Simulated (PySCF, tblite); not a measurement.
# C5H10AsNO2: geometry, infrared bands and NMR shifts

Wanted: the infrared bands and NMR shifts of C5H10AsNO2 (`[H]/N=C\[C@H](C[AsH2])OC(C)=O`), by calculation.

The runs use tblite 0.8.0 and PySCF 2.14.0, with density-fitted response routines of our own; the level of theory stands in each step. All values are computed, except where a source is named. Atoms are numbered from 0 throughout.

**1. The molecule as given**

19 atoms, charge 0, multiplicity 1; geometry from: force field or distance geometry start.

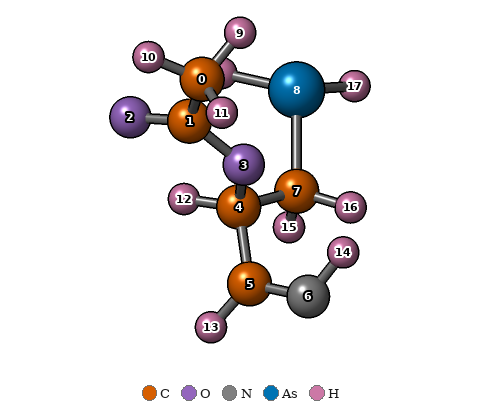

The starting geometry (carbon orange, oxygen purple, nitrogen grey, arsenic blue, hydrogen pink), atoms numbered.

**2. Geometry optimisation with GFN2-xTB**

What the job is given:

```
{"job": {"kind": "relax", "xc": "GFN2-xTB", "basis": "xTB"}, "charge": 0, "multiplicity": 1}
C     -2.780800     1.055000     0.651200
C     -1.522500     0.929300    -0.099800
O     -1.163100     1.792000    -0.948500
O     -0.698400    -0.140300     0.141200
C      0.537800    -0.366100    -0.501000
C      0.394700    -1.682800    -1.196800
N      0.030300    -2.673200    -0.451300
C      1.708100    -0.501400     0.436300
As     1.978200     1.084200     1.555000
H     -2.672400     1.324400     1.722800
H     -3.373100     1.862100     0.160400
H     -3.423400     0.143900     0.611200
H      0.734000     0.458300    -1.228200
H      0.599900    -1.812700    -2.264600
H     -0.146500    -2.481800     0.569000
H      2.617600    -0.694200    -0.148400
H      1.560600    -1.427700     1.054800
H      3.319400     0.820400     2.343900
H      2.289900     2.319700     0.615800
```

On the command line:

```console
> OMP_NUM_THREADS=1 python probes_run.py task.json out
```

This one command runs all jobs of the session in turn.

The program printed:

```text
step      E/eV     max force
  0    -793.19943    4.745
  1    -793.52684    5.034
  2    -793.79293    1.300
  3    -793.93864    1.010
  4    -794.13861    1.737
  5    -794.20181    0.981
  6    -794.26708    0.884
  7    -794.32971    0.845
  8    -794.34865    0.343
  9    -794.36903    0.374
 10    -794.38082    0.509
 11    -794.39530    0.392
 12    -794.40662    0.334
 13    -794.41653    0.242
 14    -794.42413    0.300
 15    -794.42918    0.164
 16    -794.43215    0.131
 17    -794.43431    0.118
 18    -794.43597    0.131
 19    -794.43749    0.116
 20    -794.43940    0.131
 21    -794.44231    0.172
 22    -794.44631    0.250
 23    -794.45030    0.205
 24    -794.45302    0.121
 25    -794.45484    0.109
 26    -794.45684    0.170
 27    -794.45953    0.228
 28    -794.46265    0.202
 29    -794.46572    0.128
 30    -794.46864    0.175
 31    -794.47167    0.215
 32    -794.47491    0.180
 33    -794.47832    0.160
 34    -794.48170    0.142
 35    -794.48492    0.177
 36    -794.48852    0.193
 37    -794.49332    0.187
 38    -794.49944    0.214
 39    -794.50585    0.226
 40    -794.51150    0.214
 41    -794.51427    0.323
 42    -794.51920    0.263
 43    -794.52465    0.192
 44    -794.53499    0.223
 45    -794.54562    0.287
 46    -794.55415    0.263
 47    -794.56257    0.188
 48    -794.57195    0.284
 49    -794.58258    0.452
 50    -794.59122    0.313
 51    -794.60223    0.229
 52    -794.60882    0.249
 53    -794.61594    0.394
 54    -794.62095    0.230
 55    -794.62621    0.204
 56    -794.63136    0.219
 57    -794.63387    0.104
 58    -794.63591    0.114
 59    -794.63754    0.095
 60    -794.63906    0.102
 61    -794.64065    0.085
 62    -794.64156    0.060
 63    -794.64211    0.058
 64    -794.64262    0.057
 65    -794.64328    0.073
 66    -794.64401    0.080
 67    -794.64470    0.067
 68    -794.64536    0.075
 69    -794.64602    0.063
 70    -794.64662    0.066
 71    -794.64707    0.058
 72    -794.64744    0.062
 73    -794.64787    0.079
 74    -794.64850    0.076
 75    -794.64923    0.063
 76    -794.64978    0.058
 77    -794.65009    0.043
 78    -794.65036    0.043
 79    -794.65071    0.047
 80    -794.65109    0.042
 81    -794.65136    0.030
 82    -794.65151    0.029
 83    -794.65162    0.031
 84    -794.65175    0.027
 85    -794.65190    0.027
 86    -794.65205    0.022
 87    -794.65218    0.032
 88    -794.65234    0.038
 89    -794.65254    0.032
 90    -794.65277    0.033
 91    -794.65299    0.033
 92    -794.65320    0.038
 93    -794.65345    0.044
 94    -794.65375    0.040
 95    -794.65403    0.039
 96    -794.65422    0.030
 97    -794.65435    0.030
 98    -794.65447    0.026
 99    -794.65462    0.043
100    -794.65478    0.048
101    -794.65494    0.043
102    -794.65509    0.038
103    -794.65531    0.036
104    -794.65560    0.048
105    -794.65582    0.034
106    -794.65594    0.023
107    -794.65599    0.019
108    -794.65604    0.021
109    -794.65609    0.022
110    -794.65616    0.014
111    -794.65620    0.017
112    -794.65624    0.017
113    -794.65628    0.014
114    -794.65633    0.019
115    -794.65639    0.021
116    -794.65644    0.021
117    -794.65651    0.024
118    -794.65661    0.029
119    -794.65674    0.027
120    -794.65691    0.032
121    -794.65711    0.034
122    -794.65732    0.036
123    -794.65756    0.033
124    -794.65782    0.038
125    -794.65807    0.041
126    -794.65827    0.028
127    -794.65842    0.026
128    -794.65856    0.020
129    -794.65867    0.026
130    -794.65874    0.022
131    -794.65876    0.036
132    -794.65878    0.008
```

Step by step: (not every step is listed)

| step | energy from step 0 (eV) | largest force (eV/Å) |
| --- | --- | --- |
| 0 | 0.0000 | 4.7453 |
| 1 | -0.3274 | 5.0344 |
| 2 | -0.5935 | 1.3004 |
| 3 | -0.7392 | 1.0105 |
| 4 | -0.9392 | 1.7367 |
| 5 | -1.0024 | 0.9812 |
| 6 | -1.0676 | 0.8844 |
| 7 | -1.1303 | 0.8452 |
| 8 | -1.1492 | 0.3426 |
| 19 | -1.2381 | 0.1156 |
| 30 | -1.2692 | 0.1749 |
| 41 | -1.3148 | 0.3225 |
| 52 | -1.4094 | 0.2490 |
| 63 | -1.4427 | 0.0579 |
| 74 | -1.4491 | 0.0765 |
| 85 | -1.4525 | 0.0266 |
| 96 | -1.4548 | 0.0303 |
| 107 | -1.4566 | 0.0189 |
| 118 | -1.4572 | 0.0286 |
| 127 | -1.4590 | 0.0257 |
| 128 | -1.4591 | 0.0202 |
| 129 | -1.4592 | 0.0265 |
| 130 | -1.4593 | 0.0222 |
| 131 | -1.4593 | 0.0357 |
| 132 | -1.4593 | 0.0084 |

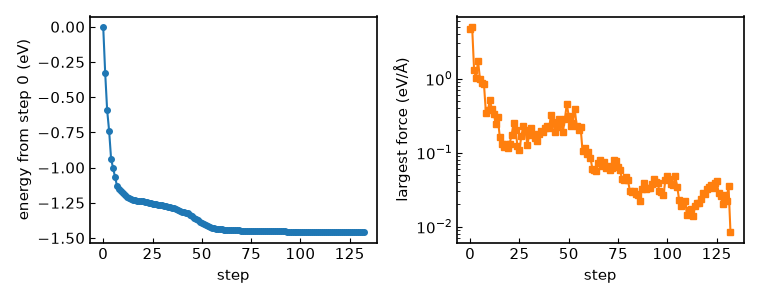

Energy and force, step by step.

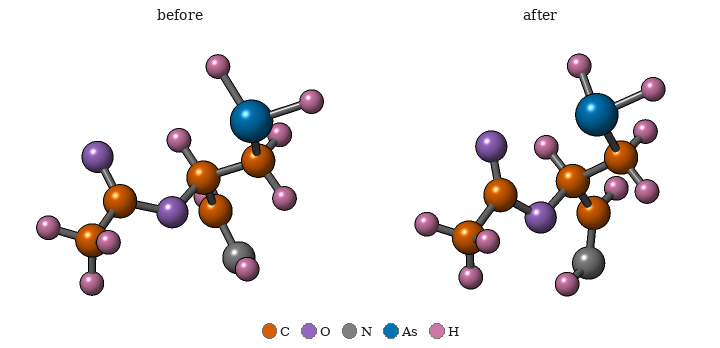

Before and after, at one scale.

Distances of close pairs at the start and the end, largest changes first:

| bond | before (Å) | after (Å) | change (Å) |
| --- | --- | --- | --- |
| As8–H18 | 1.583 | 1.494 | -0.089 |
| As8–H17 | 1.578 | 1.514 | -0.064 |
| C1–O2 | 1.262 | 1.206 | -0.057 |
| C5–N6 | 1.292 | 1.249 | -0.043 |
| C1–O3 | 1.372 | 1.331 | -0.040 |
| C7–As8 | 1.959 | 1.995 | +0.036 |
| N6–H14 | 1.053 | 1.020 | -0.033 |
| C0–C1 | 1.471 | 1.501 | +0.030 |

The next job starts from the end point, and lists it.

**3. Harmonic vibrations with GFN2-xTB**

What the job is given:

```
{"job": {"kind": "ir", "xc": "GFN2-xTB", "basis": "xTB"}, "charge": 0, "multiplicity": 1}
C     -2.617713     0.998904     0.801397
C     -1.257972     0.938613     0.168592
O     -0.644947     1.893721    -0.238235
O     -0.790970    -0.307360     0.120941
C      0.488911    -0.498325    -0.494823
C      0.522353    -1.886675    -1.087039
N     -0.339274    -2.786267    -0.989867
C      1.617550    -0.330056     0.518285
As     1.640201     1.485628     1.345000
H     -2.484891     1.177573     1.867519
H     -3.177694     1.829421     0.381941
H     -3.148494     0.061853     0.663804
H      0.603057     0.246758    -1.296162
H      1.428627    -2.114510    -1.641256
H     -1.166914    -2.521123    -0.455866
H      2.568408    -0.528350     0.019334
H      1.488193    -1.073139     1.312042
H      3.037857     1.271627     1.885544
H      2.223909     2.150956     0.141715
```

The program printed:

```text
mode    cm-1     km/mol
  1      24.5      3.32
  2      46.5      0.28
  3      62.8      3.42
  4     100.4      2.17
  5     123.9     12.79
  6     165.0     10.10
  7     168.8      4.41
  8     213.8      1.99
  9     249.1      0.76
 10     299.4      3.52
 11     385.0     13.53
 12     438.2      1.65
 13     574.0     52.83
 14     585.6     21.63
 15     597.8     16.95
 16     623.3      4.31
 17     677.7      9.20
 18     752.2     46.76
 19     757.4     30.66
 20     849.1     58.74
 21     938.8     16.39
 22     958.8      8.41
 23    1003.0     37.20
 24    1013.4      5.37
 25    1016.7     23.84
 26    1018.6    135.79
 27    1072.9     61.71
 28    1085.1     43.36
 29    1135.2     11.01
 30    1171.9     23.26
 31    1185.7     77.47
 32    1214.3    390.20
 33    1252.2     18.44
 34    1296.8      2.95
 35    1337.0     69.83
 36    1365.6     51.96
 37    1434.5     12.33
 38    1439.9      1.19
 39    1441.8      7.02
 40    1746.1    526.64
 41    1749.2     34.66
 42    1867.1    799.02
 43    1987.1    614.97
 44    2875.9     14.88
 45    2929.9     41.56
 46    2952.8     20.68
 47    3006.8     41.24
 48    3017.9      1.91
 49    3054.1      1.12
 50    3066.6      5.95
 51    3317.7      6.47
```

The strongest bands and the atoms that carry them (share of the mass-weighted mode):

| cm⁻¹ | km/mol | atoms |
| --- | --- | --- |
| 1019 | 135.8 | H18 47 %, H17 45 % |
| 1073 | 61.7 | C4 42 %, C7 19 %, O3 14 % |
| 1186 | 77.5 | H14 33 %, H13 19 %, H15 11 % |
| 1214 | 390.2 | C1 61 %, O3 19 % |
| 1337 | 69.8 | H13 54 %, H14 24 %, C5 12 % |
| 1746 | 526.6 | C1 52 %, O2 29 %, C5 10 % |
| 1867 | 799.0 | H17 98 % |
| 1987 | 615.0 | H18 98 % |

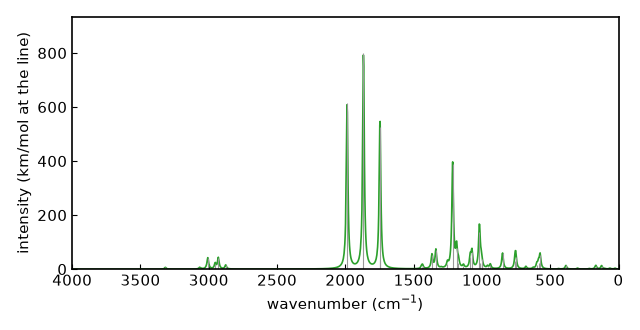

The infrared spectrum from these modes, unscaled. Lines are broadened to a width of 14 cm⁻¹ (Lorentzian).

**4. NMR shieldings: PBE0/pcSseg-1**

The job, as its differences from that of step 3:

```diff
@@ -1,2 +1,2 @@
-{"job": {"kind": "ir", "xc": "GFN2-xTB", "basis": "xTB"}, "charge": 0, "multiplicity": 1}
+{"job": {"kind": "nmr", "xc": "PBE0", "basis": "pcSseg-1"}, "charge": 0, "multiplicity": 1}
 C     -2.617713     0.998904     0.801397
```

Method: GIAO PBE0/pcSseg-1 NMR shielding, non-relativistic, gas phase.

The program printed:

```text
coarse grid: 73432 points
cycle   1  E = -2636.4152250636  dE =  5.095e-01  |g| = 1.148e+00  |ddm| = 4.010e+00
cycle   2  E = -2636.0479903815  dE =  3.672e-01  |g| = 1.743e+00  |ddm| = 1.859e+00
cycle   3  E = -2636.5704328444  dE = -5.224e-01  |g| = 3.987e-01  |ddm| = 1.429e+00
cycle   4  E = -2636.5960145163  dE = -2.558e-02  |g| = 1.359e-01  |ddm| = 3.242e-01
cycle   5  E = -2636.5989250145  dE = -2.910e-03  |g| = 3.998e-02  |ddm| = 1.006e-01
cycle   6  E = -2636.5991803381  dE = -2.553e-04  |g| = 1.038e-02  |ddm| = 3.051e-02
cycle   7  E = -2636.5991995101  dE = -1.917e-05  |g| = 4.352e-03  |ddm| = 1.109e-02
cycle   8  E = -2636.5992034071  dE = -3.897e-06  |g| = 8.460e-04  |ddm| = 3.880e-03
final grid: 156248 points
cycle   9  E = -2636.5992653598  dE =  1.673e-07  |g| = 1.497e-03  |ddm| = 3.320e-03
cycle  10  E = -2636.5992642690  dE =  1.091e-06  |g| = 2.848e-03  |ddm| = 3.147e-03
cycle  11  E = -2636.5992657880  dE = -1.519e-06  |g| = 2.902e-04  |ddm| = 1.994e-03
cycle  12  E = -2636.5992658041  dE = -1.607e-08  |g| = 3.501e-05  |ddm| = 2.253e-04
cycle  13  E = -2636.5992658043  dE = -2.146e-10  |g| = 1.282e-05  |ddm| = 3.758e-05
converged SCF energy = -2636.5992658043

GIAO shielding tensors (ppm)
atom      isotropic    diamagn.    paramagn.     s11        s22        s33       span
  0 C      163.450     248.894     -85.445    142.796    154.136    193.416     50.620
  1 C        7.146     252.263    -245.117    -94.578     40.930     75.085    169.663
  2 O     -109.397     405.148    -514.545   -388.402   -230.358    290.569    678.972
  3 O      107.408     405.710    -298.303    -65.837    178.627    209.433    275.271
  4 C      108.678     249.928    -141.250     77.144    112.464    136.426     59.282
  5 C       15.090     252.077    -236.987   -103.145     34.847    113.567    216.712
  6 N      -78.736     325.098    -403.834   -413.308    -96.882    273.981    687.288
  7 C      162.464     250.760     -88.296    145.734    159.601    182.058     36.324
  8 As    1718.439    2874.199   -1155.760   1579.407   1693.651   1882.260    302.852
  9 H       29.258      28.016       1.242     26.054     27.959     33.763      7.709
 10 H       29.620      27.066       2.554     25.425     27.859     35.576     10.151
 11 H       29.545      29.549      -0.005     24.764     29.361     34.509      9.745
 12 H       26.533      34.160      -7.627     24.128     25.818     29.652      5.524
 13 H       23.918      28.892      -4.974     21.408     22.120     28.227      6.819
 14 H       20.340      37.034     -16.694     10.138     22.243     28.638     18.500
 15 H       29.036      31.931      -2.895     22.162     28.758     36.187     14.025
 16 H       30.501      31.938      -1.437     25.591     29.491     36.420     10.829
 17 H       28.499      29.002      -0.503     20.885     23.625     40.987     20.102
 18 H       28.580      30.152      -1.572     21.820     24.428     39.491     17.671
```

Run time: 98 s. Hardware: 1 thread of Arm Neoverse N1, shared host; peak memory 0.95 GiB.

Shifts follow as δ = σ(reference) − σ, with reference shieldings (ppm) from runs at the same level and on the same kind of geometry: 1H TMS 31.72, 13C TMS 186.9, 15N NH3 267.7, 17O H2O 336.1, 75As AsH3 1989. The references are single molecules in the gas phase, so shifts against H2O, NH3, PH3, H3PO4 or CFCl3 are not on the usual liquid scales and can be off by tens of ppm. Shifts against hydride references such as AlH4− lie on their own scale. Atoms listed in one row are averaged.

| atoms | environment | σ (ppm) | δ (ppm) |
| --- | --- | --- | --- |
| C1 | carbon bonded to C, 2 O | 7.1 | 179.8 |
| C5 | carbon bonded to C, N, H | 15.1 | 171.8 |
| C4 | carbon bonded to 2 C, O, H | 108.7 | 78.2 |
| C7 | carbon bonded to C, As, 2 H | 162.5 | 24.5 |
| C0 | carbon bonded to C, 3 H | 163.4 | 23.5 |
| H14 | hydrogen on a nitrogen bonded to C | 20.34 | 11.38 |
| H13 | hydrogen on a carbon bonded to C, N | 23.92 | 7.80 |
| H12 | hydrogen on a carbon bonded to 2 C, O | 26.53 | 5.18 |
| H17, H18 | hydrogen on an arsenic bonded to C | 28.54 | 3.18 |
| H15 | hydrogen on a carbon bonded to C, As | 29.04 | 2.68 |
| H9, H10, H11 | hydrogen on a carbon bonded to C | 29.47 | 2.24 |
| H16 | hydrogen on a carbon bonded to C, As | 30.50 | 1.22 |
| O2 | oxygen bonded to C | -109.4 | 445.5 |
| O3 | oxygen bonded to 2 C | 107.4 | 228.7 |
| N6 | nitrogen bonded to C, H | -78.7 | 346.5 |
| As8 | arsenic bonded to C, 2 H | 1718 | 270 |

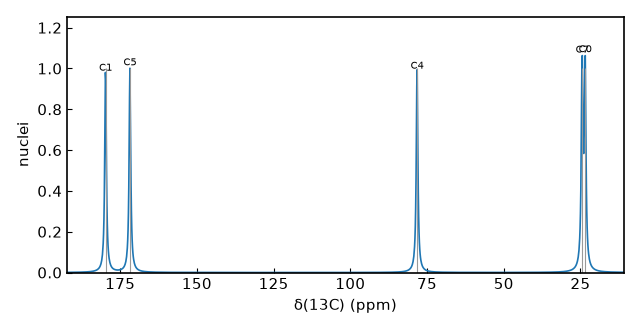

13C lines at the computed shifts, without couplings. Lines are broadened to a width of 0.63 ppm (Lorentzian).

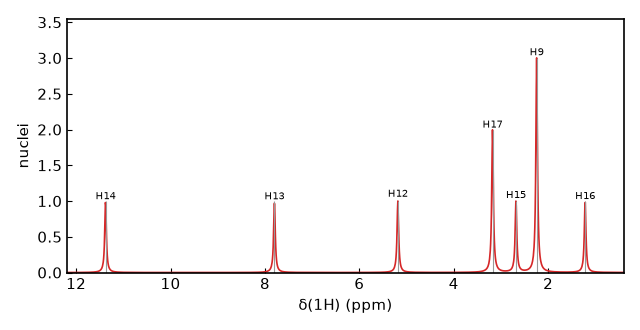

1H lines at the computed shifts, without couplings. Lines are broadened to a width of 0.04 ppm (Lorentzian).

The run also stored atomic charges by several schemes (e):

| atoms | Mulliken | IAO | Hirshfeld | ESP fit |
| --- | --- | --- | --- | --- |
| C0 | -0.22 | -0.47 | -0.12 | -0.55 |
| C1 | 0.39 | 0.53 | 0.22 | 0.68 |
| O2 | -0.42 | -0.47 | -0.24 | -0.49 |
| O3 | -0.47 | -0.34 | -0.08 | -0.36 |
| C4 | 0.02 | 0.04 | 0.04 | 0.31 |
| C5 | 0.08 | 0.04 | 0.05 | 0.18 |
| N6 | -0.32 | -0.42 | -0.23 | -0.68 |
| C7 | -0.34 | -0.44 | -0.13 | -0.32 |
| As8 | 0.02 | 0.23 | 0.13 | -0.11 |

Hirshfeld charges:

C0 -0.12; C1 0.22; O2 -0.24; O3 -0.08; C4 0.04; C5 0.05; N6 -0.23; C7 -0.13; As8 0.13; H9 0.06; H10 0.06; H11 0.05; H12 0.04; H13 0.05; H14 0.10; H15 0.05; H16 0.04; H17 -0.05; H18 -0.03

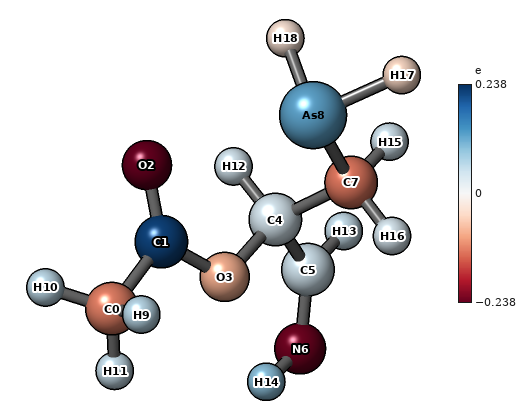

Hirshfeld charges, as colours on the atoms.

Mayer bond orders: C0–C1 1.01, C1–O2 1.89, C1–O3 1.09, O3–C4 0.81, C4–C5 0.98, C5–N6 2.11, C4–C7 1.00, C7–As8 0.99.

**5. Outcome**

| quantity | value |
| --- | --- |
| strongest single infrared mode (GFN2-xTB) | 1867 cm⁻¹, 799 km/mol |
| zero-point energy (GFN2-xTB) | 88.1 kcal/mol |
| 13C shifts against TMS (PBE0/pcSseg-1) | 179.8, 171.8, 78.2, 24.5, 23.5 ppm |
| 1H shifts against TMS (PBE0/pcSseg-1, means over atoms taken as alike) | 11.38, 7.80, 5.18, 3.18, 2.68, 2.24, 1.22 ppm |
| 17O shifts against H2O (PBE0/pcSseg-1) | 445.5, 228.7 ppm |
| 15N shifts against NH3 (PBE0/pcSseg-1) | 346.5 ppm |
| 75As shifts against AsH3 (PBE0/pcSseg-1) | 270 ppm |

What this shows: Relaxing lowered the energy by 1.459 eV in 132 steps; the close pair that moved most is As8–H18, from 1.583 to 1.494 Å. No mode is imaginary among the 51: a minimum at this level. The strongest single mode, at 1867 cm⁻¹, moves mainly H17. GFN2-xTB is a fitted tight-binding method: band positions and strengths are rough. Its intensities can rank the bands wrongly. Spin-orbit coupling is left out, which matters for shieldings and couplings at and beside the heavy atoms.
